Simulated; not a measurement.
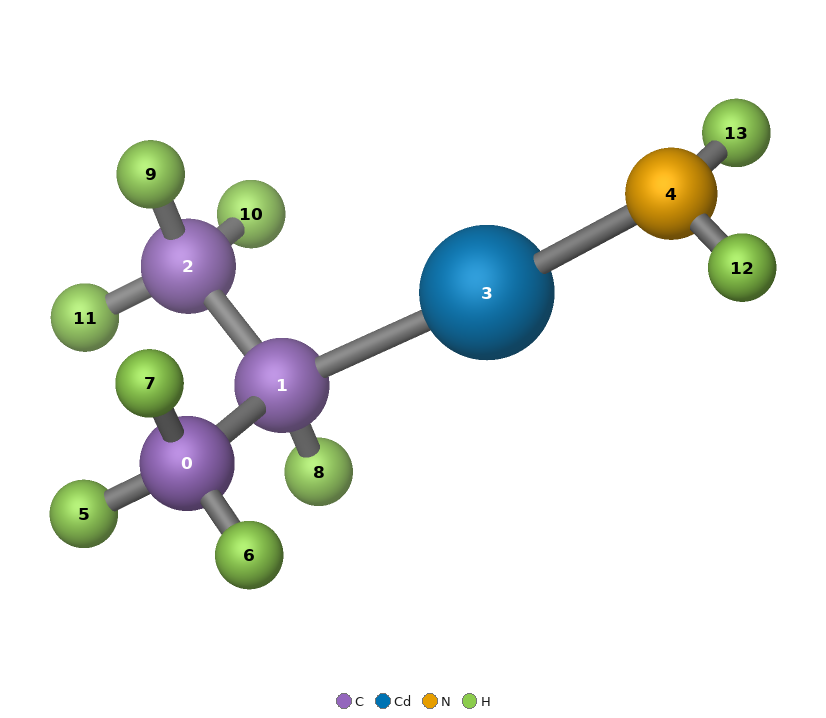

The structure as it stands in the input. Atoms are numbered from 0, in the order of the input.

Input file:

```yaml
crystal:
  periodic: [false, false, false]
  atoms:
    - {symbol: C, position_ang: [-1.025577, 0.255303, 1.462223]}
    - {symbol: C, position_ang: [0.263816, 0.313629, 0.653196]}
    - {symbol: C, position_ang: [1.216293, -0.803955, 1.058575]}
    - {symbol: Cd, position_ang: [-0.110483, 0.317765, -1.439043]}
    - {symbol: N, position_ang: [-0.543887, 0.176075, -3.410116]}
    - {symbol: H, position_ang: [-0.809846, 0.288885, 2.539271]}
    - {symbol: H, position_ang: [-1.698112, 1.088173, 1.240654]}
    - {symbol: H, position_ang: [-1.579974, -0.670540, 1.281059]}
    - {symbol: H, position_ang: [0.753402, 1.272505, 0.855125]}
    - {symbol: H, position_ang: [0.796121, -1.793307, 0.853528]}
    - {symbol: H, position_ang: [2.178201, -0.743372, 0.542660]}
    - {symbol: H, position_ang: [1.422606, -0.765791, 2.137297]}
    - {symbol: H, position_ang: [-1.131877, 0.922533, -3.761185]}
    - {symbol: H, position_ang: [0.269296, 0.142099, -4.013234]}
basis:
  gaussian: {orbitals: def2-SVP}
hamiltonian: {xc: {name: BLYP}, dispersion: d4}
md: {timestep: 1 fs, n_steps: 50, ensemble: nve, temperature: 500, initial_velocities: maxwell_boltzmann, seed: 306}
```

It was started with:

```sh
dft run in.yaml --threads 2 --pin off --events-out ev --progress --plain --max-ram 32768MiB --backend cpu
```

Result (its end):

```
mean field -9303.63307727 eV, -341.9022093606 hartree, gradient 1.6e-5 eV, S^2 0.000000; 0 other end points of the search recorded, 0 dependent functions left out
the calculation of the forces begins
reference -9303.63346100 eV, -341.9022234623 hartree; 27, 27 occupied and 105, 105 virtual orbitals, 1476 factors
1476 factors; their error is unknown
mean field -9303.63307727 eV, -341.9022093606 hartree, gradient 2.2e-5 eV, S^2 0.000000; 1 other end points of the search recorded, 0 dependent functions left out
the calculation of the forces begins
reference -9303.63346100 eV, -341.9022234623 hartree; 27, 27 occupied and 105, 105 virtual orbitals, 1476 factors
md step    50: t =    50.00 fs  T =   306.9 K  F+E_penalty+E_count = -9304.22248450 eV  E_kin = 0.476008 eV  conserved = -9303.74647646 eV  (31 SCF iters, 3 dispersion substeps)
Total energy: -9304.22286822 eV, -341.9238837785 hartree
Atom 0 at    -1.181234     0.346810     1.438706 Å, force     0.015073     0.052236     0.541763 eV/Å
Atom 1 at     0.184085     0.328887     0.708026 Å, force     0.001092     1.454999    -0.586047 eV/Å
Atom 2 at     1.221378    -0.702270     1.123957 Å, force     0.736326    -0.522075    -0.024277 eV/Å
Atom 3 at    -0.041087     0.250537    -1.459285 Å, force    -0.653767     0.290401     0.180105 eV/Å
Atom 4 at    -0.796998     0.420779    -3.369865 Å, force    -0.050782    -1.569125     1.191967 eV/Å
Atom 5 at    -1.002300     0.337268     2.560621 Å, force    -0.111138    -0.110546    -0.502540 eV/Å
Atom 6 at    -1.754808     1.310203     1.258364 Å, force     0.316384    -0.773738    -0.139104 eV/Å
Atom 7 at    -1.829413    -0.539902     1.203348 Å, force     0.156146     0.387919     0.108820 eV/Å
Atom 8 at     0.583726     1.399435     0.778962 Å, force     0.001162    -0.972017     0.186935 eV/Å
Atom 9 at     0.896765    -1.752664     0.816961 Å, force     0.398276     0.744572     0.456593 eV/Å
Atom 10 at     2.221533    -0.478341     0.616989 Å, force    -0.820625    -0.334864     0.355457 eV/Å
Atom 11 at     1.442838    -0.685647     2.230105 Å, force    -0.211506    -0.148604    -0.285799 eV/Å
Atom 12 at    -1.691623     0.894132    -3.269568 Å, force    -0.221083     0.559006    -0.424638 eV/Å
Atom 13 at    -0.144673     0.869910    -3.974645 Å, force     0.444443     0.941837    -1.059234 eV/Å
Dipole moment:     0.110978     0.182646     0.129433 e Å
```

The run converged.

Run time: the calculation behind this (14 atoms in its input) needed 4.3 min on 2 threads (processor not recorded). The program was a development build.
